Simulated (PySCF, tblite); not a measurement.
# C4H4O: deprotonation, NMR shifts, electronic excitations, part 2 of 4

tblite 0.8.0 and PySCF 2.14.0. Atoms count from 0. The steps go on from the part before.

## Step 11: Single point (C4H3O−, [c-]1ccco1): wB97X-D3(BJ)/ma-def2-TZVP

Geometry: PBE0-D3(BJ)/ma-def2-SVP.

Job settings and geometry (Å):

```
{"job": {"kind": "sp", "xc": "wB97X", "basis": "ma-def2-TZVP", "d3": "d3bj", "grid": 2}, "charge": -1, "multiplicity": 1}
C      0.388945     0.942986    -0.231344
C     -0.913743     0.339103    -0.260420
C     -0.843049    -0.995132     0.140166
O      0.525088    -1.182833     0.410253
C      1.228660    -0.048973     0.190517
H      0.678476     1.965648    -0.484375
H     -1.840011     0.840368    -0.552966
H      2.304770    -0.080674     0.370833
```

Log:

```text
coarse grid: 7296 points
cycle   1  E = -229.4729773647  dE =  9.843e-01  |g| = 5.600e-01  |ddm| = 2.448e+00
cycle   2  E = -229.4863299002  dE = -1.335e-02  |g| = 6.289e-01  |ddm| = 4.646e+00
cycle   3  E = -229.5620901710  dE = -7.576e-02  |g| = 7.464e-02  |ddm| = 2.995e+00
cycle   4  E = -229.5632214267  dE = -1.131e-03  |g| = 4.260e-02  |ddm| = 4.270e-01
cycle   5  E = -229.5636813070  dE = -4.599e-04  |g| = 1.280e-02  |ddm| = 1.177e-01
cycle   6  E = -229.5637384130  dE = -5.711e-05  |g| = 3.825e-03  |ddm| = 9.749e-02
cycle   7  E = -229.5637467802  dE = -8.367e-06  |g| = 1.804e-03  |ddm| = 2.976e-02
final grid: 72160 points
cycle   8  E = -229.5548125326  dE = -3.628e-05  |g| = 5.637e-03  |ddm| = 5.706e-02
cycle   9  E = -229.5548108529  dE =  1.680e-06  |g| = 6.668e-03  |ddm| = 9.487e-03
cycle  10  E = -229.5548180270  dE = -7.174e-06  |g| = 5.484e-04  |ddm| = 3.613e-03
cycle  11  E = -229.5548181126  dE = -8.559e-08  |g| = 2.707e-04  |ddm| = 1.048e-03
cycle  12  E = -229.5548181434  dE = -3.081e-08  |g| = 7.823e-05  |ddm| = 9.449e-04
cycle  13  E = -229.5548181482  dE = -4.836e-09  |g| = 3.667e-05  |ddm| = 4.951e-04
converged SCF energy = -229.5548181482
```

Wall time 6.4 s (1 thread of Arm Neoverse V1, shared host); peak memory 0.61 GiB.

## Step 12: Single point (C4H4O): wB97X-D3(BJ)/ma-def2-TZVP in diethylether

Geometry: PBE0-D3(BJ)/ma-def2-SVP.

Job settings and geometry (Å):

```
{"job": {"kind": "sp", "xc": "wB97X", "basis": "ma-def2-TZVP", "d3": "d3bj", "grid": 2, "solvent": "diethylether"}, "charge": 0, "multiplicity": 1}
C      0.389053     0.923688    -0.242382
C     -0.923974     0.353429    -0.275456
C     -0.784690    -0.928358     0.166264
O      0.505819    -1.183695     0.464890
C      1.211559    -0.061222     0.216722
H      0.682347     1.933398    -0.522364
H     -1.849647     0.833404    -0.586373
H     -1.484654    -1.746530     0.316236
H      2.279923    -0.111108     0.411493
```

Log:

```text
final grid: 77528 points
cycle   1  E = -230.1979571264  dE = -2.004e-04  |g| = 9.493e-03  |ddm| = 1.817e-01
cycle   2  E = -230.1979746664  dE = -1.754e-05  |g| = 7.769e-03  |ddm| = 3.809e-02
cycle   3  E = -230.1979856910  dE = -1.102e-05  |g| = 1.728e-03  |ddm| = 6.330e-03
cycle   4  E = -230.1979865279  dE = -8.370e-07  |g| = 8.611e-04  |ddm| = 4.242e-03
cycle   5  E = -230.1979867705  dE = -2.426e-07  |g| = 9.208e-05  |ddm| = 2.131e-03
cycle   6  E = -230.1979867753  dE = -4.814e-09  |g| = 4.131e-05  |ddm| = 5.609e-04
converged SCF energy = -230.1979867753
```

Wall time 7.7 s (1 thread of Arm Neoverse V1, shared host); peak memory 0.73 GiB.

## Step 13: Single point (C4H3O−, [c-]1ccco1): wB97X-D3(BJ)/ma-def2-TZVP in diethylether

Geometry: PBE0-D3(BJ)/ma-def2-SVP.

Job settings and geometry (Å):

```
{"job": {"kind": "sp", "xc": "wB97X", "basis": "ma-def2-TZVP", "d3": "d3bj", "grid": 2, "solvent": "diethylether"}, "charge": -1, "multiplicity": 1}
C      0.388945     0.942986    -0.231344
C     -0.913743     0.339103    -0.260420
C     -0.843049    -0.995132     0.140166
O      0.525088    -1.182833     0.410253
C      1.228660    -0.048973     0.190517
H      0.678476     1.965648    -0.484375
H     -1.840011     0.840368    -0.552966
H      2.304770    -0.080674     0.370833
```

Log:

```text
final grid: 72160 points
cycle   1  E = -229.6315363542  dE = -2.227e-03  |g| = 3.858e-02  |ddm| = 1.130e+00
cycle   2  E = -229.6317715141  dE = -2.352e-04  |g| = 3.406e-02  |ddm| = 3.041e-01
cycle   3  E = -229.6320590201  dE = -2.875e-04  |g| = 5.488e-03  |ddm| = 8.796e-02
cycle   4  E = -229.6320764759  dE = -1.746e-05  |g| = 3.421e-03  |ddm| = 9.451e-02
cycle   5  E = -229.6320814852  dE = -5.009e-06  |g| = 9.777e-04  |ddm| = 4.523e-02
cycle   6  E = -229.6320820626  dE = -5.774e-07  |g| = 5.007e-04  |ddm| = 1.024e-02
cycle   7  E = -229.6320822558  dE = -1.932e-07  |g| = 1.090e-04  |ddm| = 4.399e-03
cycle   8  E = -229.6320822772  dE = -2.138e-08  |g| = 3.154e-05  |ddm| = 8.341e-04
cycle   9  E = -229.6320822778  dE = -6.160e-10  |g| = 1.267e-05  |ddm| = 5.181e-04
converged SCF energy = -229.6320822778
```

It took 8.6 s on 1 thread of Arm Neoverse V1, shared host; peak memory 0.69 GiB.

## Step 14: Single point (C₄H₄O): wB97X-D3(BJ)/ma-def2-TZVP in toluene

Geometry: PBE0-D3(BJ)/ma-def2-SVP.

Job settings and geometry (Å):

```
{"job": {"kind": "sp", "xc": "wB97X", "basis": "ma-def2-TZVP", "d3": "d3bj", "grid": 2, "solvent": "toluene"}, "charge": 0, "multiplicity": 1}
C      0.389053     0.923688    -0.242382
C     -0.923974     0.353429    -0.275456
C     -0.784690    -0.928358     0.166264
O      0.505819    -1.183695     0.464890
C      1.211559    -0.061222     0.216722
H      0.682347     1.933398    -0.522364
H     -1.849647     0.833404    -0.586373
H     -1.484654    -1.746530     0.316236
H      2.279923    -0.111108     0.411493
```

Log:

```text
final grid: 77528 points
cycle   1  E = -230.1968947199  dE = -9.428e-05  |g| = 6.669e-03  |ddm| = 1.263e-01
cycle   2  E = -230.1969022773  dE = -7.557e-06  |g| = 5.719e-03  |ddm| = 2.424e-02
cycle   3  E = -230.1969081825  dE = -5.905e-06  |g| = 1.178e-03  |ddm| = 4.225e-03
cycle   4  E = -230.1969085523  dE = -3.699e-07  |g| = 5.630e-04  |ddm| = 2.543e-03
cycle   5  E = -230.1969086602  dE = -1.079e-07  |g| = 6.572e-05  |ddm| = 1.371e-03
cycle   6  E = -230.1969086626  dE = -2.384e-09  |g| = 2.867e-05  |ddm| = 3.761e-04
converged SCF energy = -230.1969086626
```

Run time: 5.8 s. Hardware: 1 thread of Arm Neoverse V1, shared host; peak memory 0.71 GiB.

## Step 15: Single point (C₄H₃O−, [c-]1ccco1): wB97X-D3(BJ)/ma-def2-TZVP in toluene

Geometry: PBE0-D3(BJ)/ma-def2-SVP.

Job settings and geometry (Å):

```
{"job": {"kind": "sp", "xc": "wB97X", "basis": "ma-def2-TZVP", "d3": "d3bj", "grid": 2, "solvent": "toluene"}, "charge": -1, "multiplicity": 1}
C      0.388945     0.942986    -0.231344
C     -0.913743     0.339103    -0.260420
C     -0.843049    -0.995132     0.140166
O      0.525088    -1.182833     0.410253
C      1.228660    -0.048973     0.190517
H      0.678476     1.965648    -0.484375
H     -1.840011     0.840368    -0.552966
H      2.304770    -0.080674     0.370833
```

Log:

```text
final grid: 72160 points
cycle   1  E = -229.6118704445  dE = -1.115e-03  |g| = 2.877e-02  |ddm| = 9.276e-01
cycle   2  E = -229.6119673506  dE = -9.691e-05  |g| = 2.646e-02  |ddm| = 2.283e-01
cycle   3  E = -229.6121382556  dE = -1.709e-04  |g| = 3.673e-03  |ddm| = 7.417e-02
cycle   4  E = -229.6121445972  dE = -6.342e-06  |g| = 2.299e-03  |ddm| = 6.504e-02
cycle   5  E = -229.6121466226  dE = -2.025e-06  |g| = 6.457e-04  |ddm| = 3.333e-02
cycle   6  E = -229.6121468344  dE = -2.118e-07  |g| = 3.114e-04  |ddm| = 6.835e-03
cycle   7  E = -229.6121469033  dE = -6.887e-08  |g| = 7.492e-05  |ddm| = 2.200e-03
cycle   8  E = -229.6121469134  dE = -1.015e-08  |g| = 2.032e-05  |ddm| = 7.484e-04
cycle   9  E = -229.6121469137  dE = -2.935e-10  |g| = 8.230e-06  |ddm| = 4.384e-04
converged SCF energy = -229.6121469137
```

It took 6.8 s on 1 thread of Arm Neoverse V1, shared host; peak memory 0.69 GiB.

## Step 16: Optimising the geometry with GFN2-xTB

This step treats C4H3O−, `[c-]1ccoc1`.

Job settings and geometry (Å):

```
{"job": {"kind": "relax", "xc": "GFN2-xTB", "basis": "xTB"}, "charge": -1, "multiplicity": 1}
C      0.405300     0.917600    -0.247700
C     -0.934700     0.362100    -0.298500
C     -0.767200    -0.936000     0.169500
O      0.503300    -1.169100     0.444300
C      1.208300    -0.065100     0.228100
H     -1.860600     0.831700    -0.595200
H     -1.484200    -1.740700     0.305200
H      2.291400    -0.102100     0.416500
```

Log:

```text
step      E/eV     max force
  0    -386.98429    4.375
  1    -387.31490    1.342
  2    -387.36991    0.604
  3    -387.38685    0.427
  4    -387.39824    0.256
  5    -387.40079    0.127
  6    -387.40131    0.094
  7    -387.40165    0.066
  8    -387.40204    0.057
  9    -387.40229    0.045
 10    -387.40240    0.029
 11    -387.40246    0.018
 12    -387.40249    0.013
 13    -387.40250    0.011
 14    -387.40251    0.006
```

Step by step:

```csv
step,energy from step 0 (eV),largest force (eV/Å)
0,0.0000,4.3746
1,-0.3306,1.3423
2,-0.3856,0.6043
3,-0.4026,0.4270
4,-0.4139,0.2560
5,-0.4165,0.1269
6,-0.4170,0.0935
7,-0.4174,0.0664
8,-0.4178,0.0567
9,-0.4180,0.0454
10,-0.4181,0.0291
11,-0.4182,0.0179
12,-0.4182,0.0133
13,-0.4182,0.0109
14,-0.4182,0.0065
```

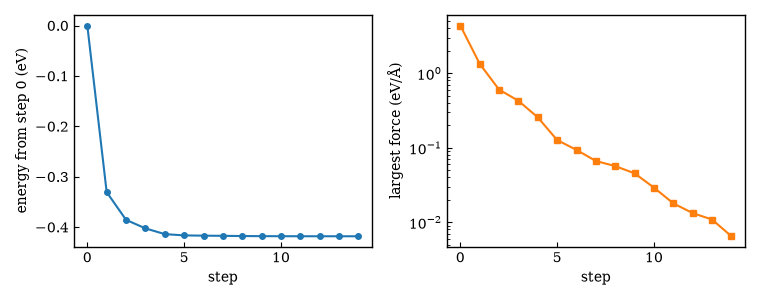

Energy and largest force along the relaxation.

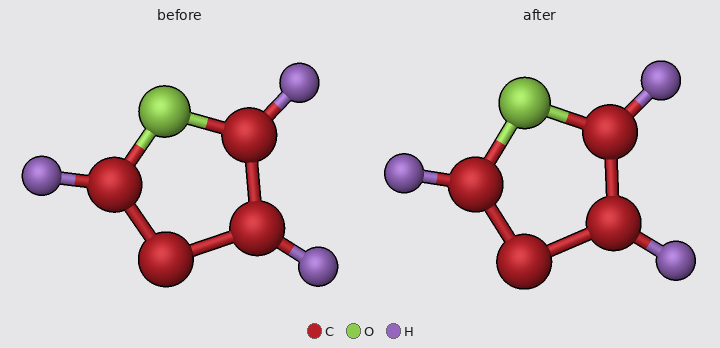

The geometry before (left) and after (right).

Close pairs (by a distance rule), those that changed most:

```csv
bond,before (Å),after (Å),change (Å)
O3–C4,1.328,1.420,+0.093
C2–O3,1.321,1.356,+0.035
C1–C2,1.390,1.357,-0.033
C4–H7,1.100,1.088,-0.012
C0–C1,1.451,1.462,+0.011
C1–H5,1.080,1.089,+0.009
C0–C4,1.355,1.362,+0.007
C2–H6,1.086,1.086,-0.001
```

The next job starts from the end point, and lists it.

## Step 17: Infrared spectrum with GFN2-xTB

Job settings and geometry (Å):

```
{"job": {"kind": "ir", "xc": "GFN2-xTB", "basis": "xTB"}, "charge": -1, "multiplicity": 1}
C      0.423341     0.998640    -0.264932
C     -0.883958     0.343404    -0.274485
C     -0.781624    -0.938046     0.161147
O      0.501034    -1.241406     0.479054
C      1.186579    -0.029079     0.200794
H     -1.826769     0.793534    -0.581910
H     -1.509661    -1.731941     0.296111
H      2.252561    -0.096674     0.406485
```

Log:

```text
mode    cm-1     km/mol
  1     545.4      0.36
  2     580.4      5.73
  3     688.7      0.20
  4     734.0      0.06
  5     800.3     27.16
  6     833.4      4.39
  7     839.5      0.77
  8     878.1     53.09
  9    1014.5      7.65
 10    1099.9     27.36
 11    1127.6      2.70
 12    1172.0     20.80
 13    1276.7     24.69
 14    1402.1    112.57
 15    1504.4     43.57
 16    2935.3    342.25
 17    2951.2    462.57
 18    2976.6     98.75
ZPE 139.724  H(298)-E 152.213  G(298)-E 70.766 kJ/mol  S 273.17 J/(mol K)
```

Which atoms move in the most intense modes:

```csv
cm⁻¹,km/mol,atoms
800,27.2,"O3 49 %, C4 16 %, C0 15 %"
878,53.1,"C4 67 %, O3 12 %"
1100,27.4,"C0 25 %, C2 17 %, C1 16 %, O3 15 %"
1402,112.6,"C4 37 %, C0 31 %, H7 12 %"
1504,43.6,"C2 46 %, C1 39 %"
2935,342.2,"H5 70 %, H6 17 %"
2951,462.6,"H7 72 %, H6 20 %"
2977,98.8,"H6 55 %, H5 23 %, H7 14 %"
```

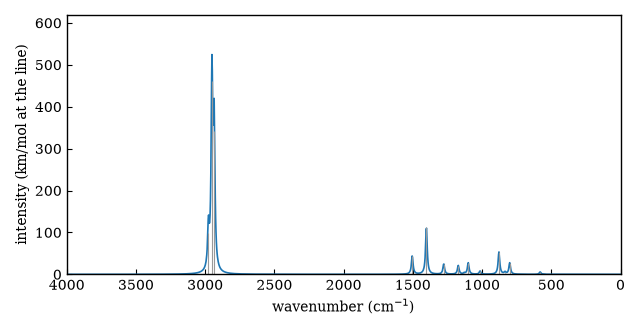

The infrared spectrum from these modes, unscaled. Lines are broadened to a width of 14 cm⁻¹ (Lorentzian).

## Step 18: Optimising the geometry at PBE0-D3(BJ)/ma-def2-SVP

This step treats C₄H₃O−, `[c-]1ccoc1`.

The job, as its differences from that of step 17:

```diff
@@ -1,2 +1,2 @@
-{"job": {"kind": "ir", "xc": "GFN2-xTB", "basis": "xTB"}, "charge": -1, "multiplicity": 1}
+{"job": {"xc": "PBE0", "basis": "ma-def2-SVP", "d3": "d3bj", "grid": 1, "kind": "geom"}, "charge": -1, "multiplicity": 1}
 C      0.423341     0.998640    -0.264932
```

Log:

```text
step   0  E = -228.95918525  max force = 0.013122
step   1  E = -228.95988191  max force = 0.002453
step   2  E = -228.95979898  max force = 0.003438
step   3  E = -228.95990300  max force = 0.001453
step   4  E = -228.95990732  max force = 0.001143
step   5  E = -228.95991704  max force = 0.000275
optimisation converged
```

Wall time 15 s (1 thread of Arm Neoverse V1, shared host).

The steps of the relaxation: (the energy doesn't fall at every step)

```csv
step,energy from step 0 (eV),largest force component (eV/Å)
0,0.0000,0.6748
1,-0.0190,0.1261
2,-0.0167,0.1768
3,-0.0195,0.0747
4,-0.0196,0.0588
5,-0.0199,0.0141
```

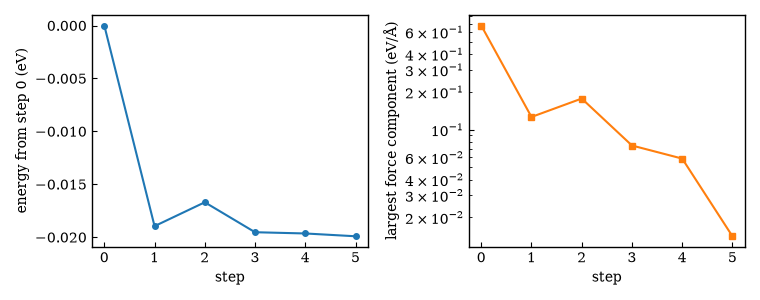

Energy and force, step by step.

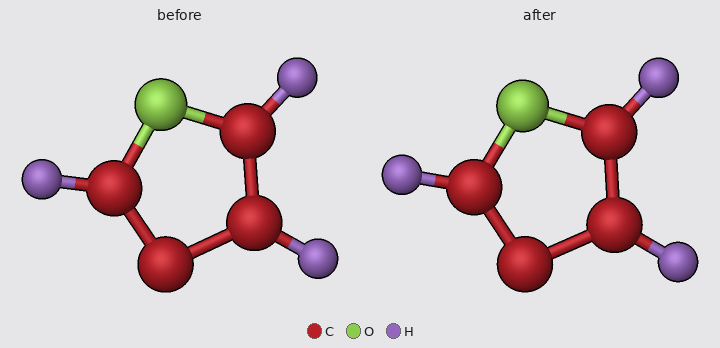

The geometry before (left) and after (right).

Close pairs (by a distance rule), those that changed most:

```csv
bond,before (Å),after (Å),change (Å)
O3–C4,1.420,1.403,-0.018
C1–C2,1.357,1.370,+0.013
C1–H5,1.089,1.096,+0.007
C2–O3,1.356,1.349,-0.007
C2–H6,1.086,1.092,+0.006
C4–H7,1.088,1.094,+0.006
C0–C4,1.362,1.368,+0.005
C0–C1,1.462,1.458,-0.004
```

The final coordinates are the input of the step that follows.

```csv
at the end point,value
point group (found at 0.08 Å tolerance),Cs
"rotational constants (GHz, main isotopes)","9.822, 9.561, 4.845"
```

## Step 19: Harmonic vibrations (C4H3O−, [c-]1ccoc1): PBE0-D3(BJ)/ma-def2-SVP

Job settings and geometry (Å):

```
{"job": {"xc": "PBE0", "basis": "ma-def2-SVP", "d3": "d3bj", "grid": 2, "kind": "hessian"}, "charge": -1, "multiplicity": 1}
C      0.439243     0.988839    -0.272335
C     -0.879701     0.367137    -0.281369
C     -0.796121    -0.926160     0.163953
O      0.481722    -1.226406     0.474914
C      1.193775    -0.049999     0.198894
H     -1.819238     0.838481    -0.593408
H     -1.524521    -1.726264     0.311586
H      2.259524    -0.168052     0.413681
```

Log:

```text
coarse grid: 7296 points
cycle   1  E = -228.8117817161  dE =  8.310e-01  |g| = 5.824e-01  |ddm| = 4.633e+00
cycle   2  E = -228.4780952237  dE =  3.337e-01  |g| = 1.142e+00  |ddm| = 7.082e+01
cycle   3  E = -228.9090327007  dE = -4.309e-01  |g| = 1.987e-01  |ddm| = 6.689e+01
cycle   4  E = -228.9166611334  dE = -7.628e-03  |g| = 1.150e-01  |ddm| = 3.097e+00
cycle   5  E = -228.9192672913  dE = -2.606e-03  |g| = 2.619e-02  |ddm| = 4.701e-01
cycle   6  E = -228.9194022621  dE = -1.350e-04  |g| = 1.267e-02  |ddm| = 1.594e-01
cycle   7  E = -228.9194444890  dE = -4.223e-05  |g| = 2.351e-03  |ddm| = 8.778e-02
cycle   8  E = -228.9194458408  dE = -1.352e-06  |g| = 1.030e-03  |ddm| = 3.134e-02
final grid: 72160 points
cycle   9  E = -228.9598770352  dE = -4.208e-06  |g| = 1.037e-02  |ddm| = 1.563e-01
cycle  10  E = -228.9598305297  dE =  4.651e-05  |g| = 1.840e-02  |ddm| = 2.628e-01
cycle  11  E = -228.9598981468  dE = -6.762e-05  |g| = 2.205e-03  |ddm| = 1.381e-01
cycle  12  E = -228.9598994313  dE = -1.285e-06  |g| = 2.111e-04  |ddm| = 1.476e-02
cycle  13  E = -228.9598994408  dE = -9.497e-09  |g| = 1.106e-04  |ddm| = 5.093e-03
cycle  14  E = -228.9598994441  dE = -3.286e-09  |g| = 1.642e-05  |ddm| = 3.611e-03
cycle  15  E = -228.9598994442  dE = -4.866e-11  |g| = 1.128e-05  |ddm| = 6.051e-04
cycle  16  E = -228.9598994442  dE = -3.462e-11  |g| = 1.170e-06  |ddm| = 3.352e-05
converged SCF energy = -228.9598994442

mode    cm-1
  1     614.6
  2     622.8
  3     690.3
  4     738.1
  5     833.0
  6     857.0
  7     880.4
  8     973.6
  9    1053.4
 10    1111.0
 11    1165.1
 12    1244.7
 13    1347.5
 14    1466.5
 15    1529.3
 16    3156.4
 17    3205.1
 18    3223.5
ZPE 147.812  H(298)-E 159.967  G(298)-E 78.994 kJ/mol  S 271.59 J/(mol K)
```

It took 2.1 min on 1 thread of Arm Neoverse V1, shared host; peak memory 1.5 GiB.

Zero-point energy 147.81 kJ/mol (xTB gave 139.72).

## Step 20: Single point (C4H3O−, [c-]1ccoc1): wB97X-D3(BJ)/ma-def2-TZVP

Geometry: PBE0-D3(BJ)/ma-def2-SVP.

The job, as its differences from that of step 19:

```diff
@@ -1,2 +1,2 @@
-{"job": {"xc": "PBE0", "basis": "ma-def2-SVP", "d3": "d3bj", "grid": 2, "kind": "hessian"}, "charge": -1, "multiplicity": 1}
+{"job": {"kind": "sp", "xc": "wB97X", "basis": "ma-def2-TZVP", "d3": "d3bj", "grid": 2}, "charge": -1, "multiplicity": 1}
 C      0.439243     0.988839    -0.272335
```

Log:

```text
coarse grid: 7296 points
cycle   1  E = -229.4534944778  dE =  1.031e+00  |g| = 5.944e-01  |ddm| = 2.460e+00
cycle   2  E = -229.4824017776  dE = -2.891e-02  |g| = 5.846e-01  |ddm| = 1.100e+01
cycle   3  E = -229.5546589258  dE = -7.226e-02  |g| = 4.425e-02  |ddm| = 8.364e+00
cycle   4  E = -229.5553688628  dE = -7.099e-04  |g| = 2.239e-02  |ddm| = 8.189e-01
cycle   5  E = -229.5555234056  dE = -1.545e-04  |g| = 1.035e-02  |ddm| = 1.858e-01
cycle   6  E = -229.5555578845  dE = -3.448e-05  |g| = 3.263e-03  |ddm| = 1.187e-01
cycle   7  E = -229.5555630145  dE = -5.130e-06  |g| = 1.900e-03  |ddm| = 2.531e-02
final grid: 72160 points
cycle   8  E = -229.5467148722  dE = -3.554e-05  |g| = 4.588e-03  |ddm| = 1.033e-01
cycle   9  E = -229.5467147054  dE =  1.668e-07  |g| = 4.944e-03  |ddm| = 1.710e-02
cycle  10  E = -229.5467185390  dE = -3.834e-06  |g| = 5.234e-04  |ddm| = 6.026e-03
cycle  11  E = -229.5467185980  dE = -5.904e-08  |g| = 3.021e-04  |ddm| = 3.986e-03
cycle  12  E = -229.5467186266  dE = -2.856e-08  |g| = 6.273e-05  |ddm| = 3.294e-03
cycle  13  E = -229.5467186293  dE = -2.767e-09  |g| = 2.735e-05  |ddm| = 1.399e-03
converged SCF energy = -229.5467186293
```

Run time: 8 s. Hardware: 1 thread of Arm Neoverse V1, shared host; peak memory 0.63 GiB.

## Step 21: Single point (C4H3O−, [c-]1ccoc1): wB97X-D3(BJ)/ma-def2-TZVP in diethylether

Geometry: PBE0-D3(BJ)/ma-def2-SVP.

The job, as its differences from that of step 20:

```diff
@@ -1,2 +1,2 @@
-{"job": {"kind": "sp", "xc": "wB97X", "basis": "ma-def2-TZVP", "d3": "d3bj", "grid": 2}, "charge": -1, "multiplicity": 1}
+{"job": {"kind": "sp", "xc": "wB97X", "basis": "ma-def2-TZVP", "d3": "d3bj", "grid": 2, "solvent": "diethylether"}, "charge": -1, "multiplicity": 1}
 C      0.439243     0.988839    -0.272335
```

Log:

```text
final grid: 72160 points
cycle   1  E = -229.6237280322  dE = -2.109e-03  |g| = 3.615e-02  |ddm| = 1.724e+00
cycle   2  E = -229.6239174416  dE = -1.894e-04  |g| = 3.397e-02  |ddm| = 4.334e-01
cycle   3  E = -229.6242021979  dE = -2.848e-04  |g| = 5.978e-03  |ddm| = 1.145e-01
cycle   4  E = -229.6242157985  dE = -1.360e-05  |g| = 3.589e-03  |ddm| = 1.156e-01
cycle   5  E = -229.6242204225  dE = -4.624e-06  |g| = 6.633e-04  |ddm| = 7.740e-02
cycle   6  E = -229.6242206452  dE = -2.226e-07  |g| = 2.918e-04  |ddm| = 1.494e-02
cycle   7  E = -229.6242207010  dE = -5.580e-08  |g| = 7.365e-05  |ddm| = 6.305e-03
cycle   8  E = -229.6242207092  dE = -8.243e-09  |g| = 2.330e-05  |ddm| = 1.724e-03
converged SCF energy = -229.6242207092
```

It took 8 s on 1 thread of Arm Neoverse V1, shared host; peak memory 0.69 GiB.

## Step 22: Single point (C₄H₃O−, [c-]1ccoc1): wB97X-D3(BJ)/ma-def2-TZVP in toluene

Geometry: PBE0-D3(BJ)/ma-def2-SVP.

The job, as its differences from that of step 21:

```diff
@@ -1,2 +1,2 @@
-{"job": {"kind": "sp", "xc": "wB97X", "basis": "ma-def2-TZVP", "d3": "d3bj", "grid": 2, "solvent": "diethylether"}, "charge": -1, "multiplicity": 1}
+{"job": {"kind": "sp", "xc": "wB97X", "basis": "ma-def2-TZVP", "d3": "d3bj", "grid": 2, "solvent": "toluene"}, "charge": -1, "multiplicity": 1}
 C      0.439243     0.988839    -0.272335
```

Log:

```text
final grid: 72160 points
cycle   1  E = -229.6039886980  dE = -1.060e-03  |g| = 2.689e-02  |ddm| = 1.465e+00
cycle   2  E = -229.6040637882  dE = -7.509e-05  |g| = 2.618e-02  |ddm| = 3.530e-01
cycle   3  E = -229.6042317461  dE = -1.680e-04  |g| = 4.203e-03  |ddm| = 1.034e-01
cycle   4  E = -229.6042372173  dE = -5.471e-06  |g| = 2.364e-03  |ddm| = 8.715e-02
cycle   5  E = -229.6042390606  dE = -1.843e-06  |g| = 4.407e-04  |ddm| = 6.198e-02
cycle   6  E = -229.6042391340  dE = -7.335e-08  |g| = 1.662e-04  |ddm| = 1.096e-02
cycle   7  E = -229.6042391486  dE = -1.465e-08  |g| = 4.152e-05  |ddm| = 3.796e-03
cycle   8  E = -229.6042391512  dE = -2.633e-09  |g| = 1.526e-05  |ddm| = 8.785e-04
converged SCF energy = -229.6042391512
```

Run time: 8.1 s. Hardware: 1 thread of Arm Neoverse V1, shared host; peak memory 0.69 GiB.

(Continued in part 3 of 4.)
